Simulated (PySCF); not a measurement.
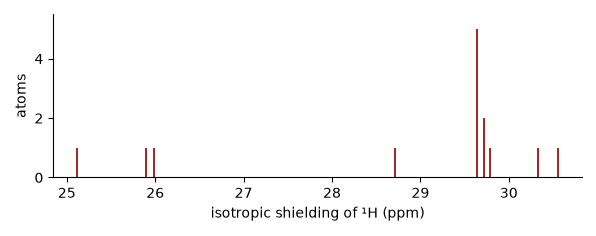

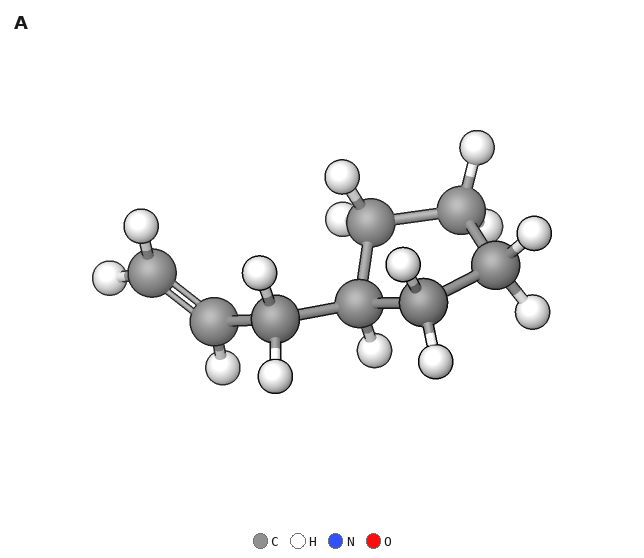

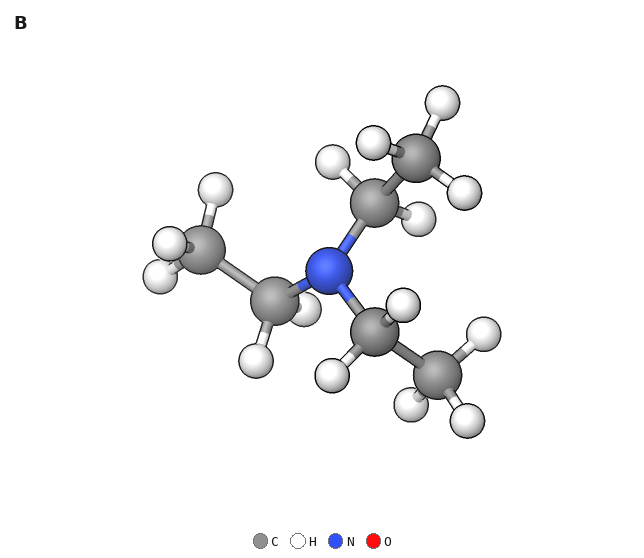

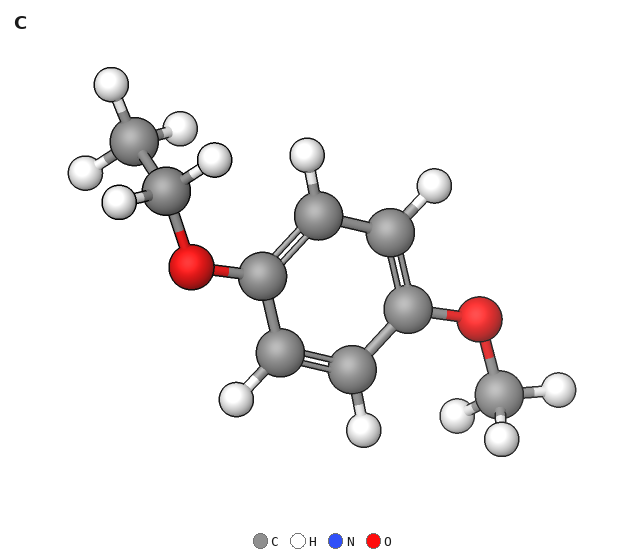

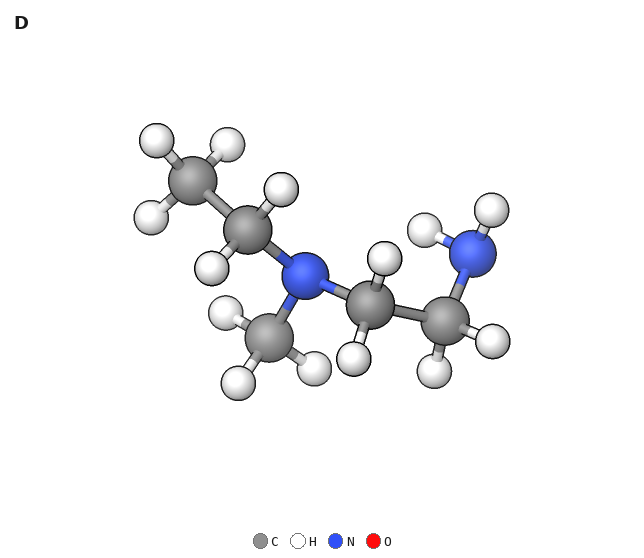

The sticks are computed shieldings of one of the molecules, for one fixed geometry (PBE0-D3(BJ)/def2-SVP) with near-equal lines merged to their mean. Low shielding means a high chemical shift. Method: GIAO PBE0/pcSseg-1 NMR shielding, non-relativistic, IEF-PCM chloroform (PySCF 2.14.0).

Which molecule gives this pattern?

Answer. A, `C=CCC1CCCC1`. Its 14 H atoms give lines at 25.12, 25.89, 25.98, 28.72, 29.64 (5 atoms), 29.72 (2 atoms), 29.79, 30.33, 30.56 ppm.

Time and hardware: 4 timed runs behind this (PBE0/pcSseg-1 NMR shielding; inputs of 21 to 23 atoms) took 85 s to 2.8 min of wall time each, on one thread (processor not recorded).
